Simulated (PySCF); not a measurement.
## NMR shielding calculation of C4H12GeS

The run: NMR shielding calculation of C4H12GeS. Method and program: GIAO WP04/pcSseg-1 NMR shielding, non-relativistic, IEF-PCM methanol (PySCF 2.14.0).

The geometry comes from this level: GFN2-xTB. Figures and captions count atoms from 1; the log counts them from 0 in places.

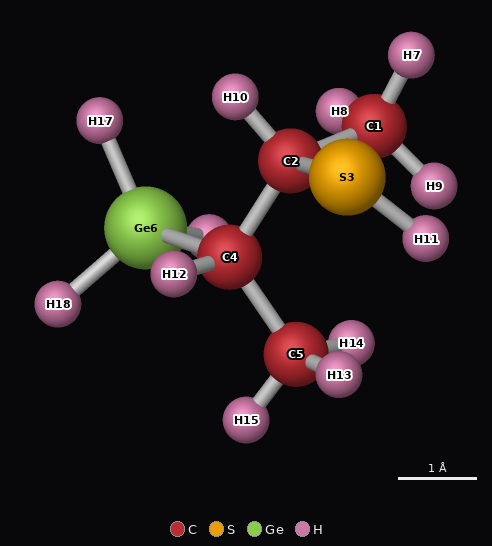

Fig. 1: The input geometry (ball-and-stick view, seen at a tilt; atoms are numbered from 1 in the order of the input). Sticks mark near contacts.

Results in brief:

| quantity | value |
| --- | --- |
| outcome | converged |
| total energy | −2654.024113 hartree |
| HOMO | −7.87 eV |
| LUMO | −1.11 eV |
| dipole moment | 1.74 D |
| isotropic shielding, C | 123.0 to 161.8 ppm |
| isotropic shielding, S | 492.3 ppm |
| isotropic shielding, Ge | 1478.9 ppm |
| isotropic shielding, H | 28.9 to 30.9 ppm |
| hardware | 1 CPU thread, shared host |
| wall time | 29 s |
| peak memory | 1.1 GiB |

Spin–orbit coupling is left out, which matters for the heavy atoms.

Input file:
```
{"job": {"xc": "WP04", "basis": "pcSseg-1", "solvent": "methanol", "kind": "nmr", "pop": false}, "charge": 0, "multiplicity": 1}
C      1.598035     0.671848    -0.429232
C      0.949627    -0.237158     0.596660
S      1.821236    -1.862181     0.640232
C     -0.554605    -0.414028     0.431424
C     -0.977248    -1.000600    -0.910545
Ge    -1.510687     1.306509     0.757071
H      2.657885     0.787166    -0.212567
H      1.126182     1.655441    -0.396390
H      1.495985     0.266524    -1.433880
H      1.141574     0.155807     1.601057
H      1.763363    -2.093216    -0.669304
H     -0.879699    -1.106015     1.217172
H     -0.514712    -1.972419    -1.080104
H     -0.714118    -0.335999    -1.731760
H     -2.058120    -1.136848    -0.924363
H     -1.516657     2.186295    -0.454578
H     -0.895106     2.083884     1.878537
H     -2.941696     1.051309     1.108914
```

The first line tells a small driver script what to run in PySCF; the rest is the geometry in Å.

Launched with:
```bash
OMP_NUM_THREADS=1 python <driver script> task.json out
```

The program's output:
```
coarse grid: 64120 points
cycle   1  E = -2653.9173422880  dE = -3.990e-01  |g| = 7.139e-01  |ddm| = 3.810e+00
cycle   2  E = -2653.8500158041  dE =  6.733e-02  |g| = 8.366e-01  |ddm| = 1.385e+00
cycle   3  E = -2654.0193506480  dE = -1.693e-01  |g| = 1.388e-01  |ddm| = 8.670e-01
cycle   4  E = -2654.0235105118  dE = -4.160e-03  |g| = 5.423e-02  |ddm| = 1.862e-01
cycle   5  E = -2654.0241903522  dE = -6.798e-04  |g| = 1.025e-02  |ddm| = 5.214e-02
cycle   6  E = -2654.0242133759  dE = -2.302e-05  |g| = 2.728e-03  |ddm| = 1.106e-02
cycle   7  E = -2654.0242150137  dE = -1.638e-06  |g| = 6.849e-04  |ddm| = 3.119e-03
final grid: 134080 points
cycle   8  E = -2654.0241124990  dE = -2.545e-07  |g| = 9.709e-04  |ddm| = 4.646e-03
cycle   9  E = -2654.0241122467  dE =  2.522e-07  |g| = 1.407e-03  |ddm| = 1.940e-03
cycle  10  E = -2654.0241127327  dE = -4.860e-07  |g| = 6.278e-05  |ddm| = 1.123e-03
cycle  11  E = -2654.0241127337  dE = -9.331e-10  |g| = 1.559e-05  |ddm| = 7.408e-05
```

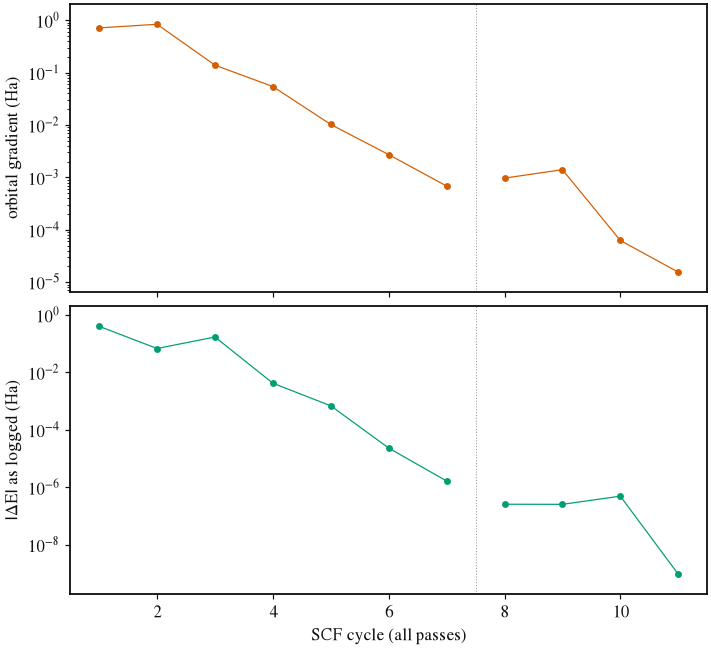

Fig. 2: Convergence of the self-consistent field: orbital gradient and size of the energy change against the SCF cycle. The dotted line marks the change from a coarse to the final integration grid. The first 7 cycles use a coarse grid, the final grid takes over at cycle 8, and the field converges after 11 cycles in all.

```
converged SCF energy = -2654.0241127337

GIAO shielding tensors (ppm)
atom      isotropic    diamagn.    paramagn.     s11        s22        s33       span
  0 C      149.661     250.261    -100.600    129.692    145.472    173.819     44.127
  1 C      123.035     250.148    -127.113     97.082    127.313    144.711     47.629
  2 S      492.340    1060.317    -567.977    280.740    471.919    724.360    443.620
  3 C      137.992     252.779    -114.788    118.870    137.716    157.389     38.518
  4 C      161.806     249.363     -87.557    153.143    157.807    174.468     21.325
  5 Ge    1478.905    2761.917   -1283.012   1390.577   1433.901   1612.237    221.660
  6 H       30.421      29.880       0.540     26.048     28.640     36.574     10.525
  7 H       30.642      32.703      -2.061     24.669     30.905     36.351     11.682
  8 H       30.588      32.780      -2.192     27.730     29.440     34.594      6.864
  9 H       28.901      32.889      -3.989     23.859     29.783     33.060      9.202
 10 H       29.906      31.600      -1.695     23.597     29.179     36.941     13.344
 11 H       30.152      33.274      -3.122     26.196     29.793     34.467      8.272
 12 H       30.396      31.892      -1.496     24.985     30.324     35.879     10.894
 13 H       30.914      33.088      -2.174     27.631     29.168     35.943      8.312
 14 H       30.833      30.606       0.227     25.760     29.307     37.433     11.673
 15 H       29.057      31.392      -2.335     22.792     25.015     39.365     16.573
 16 H       29.045      31.128      -2.083     22.425     24.720     39.990     17.565
 17 H       29.029      30.569      -1.540     22.525     23.873     40.689     18.164
```

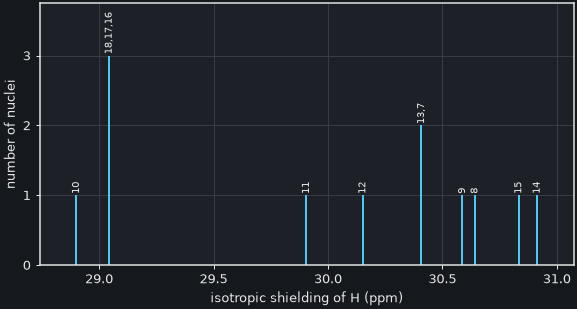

Fig. 3: Isotropic shieldings of the hydrogen nuclei in this fixed geometry, labelled by atom number; shielding grows to the right, so chemical shift grows to the left. The least shielded is H10 (28.9 ppm), the most shielded H14 (30.9 ppm).

Hardware used: one thread of Intel Xeon Platinum 8581C. The machine was shared with other jobs.
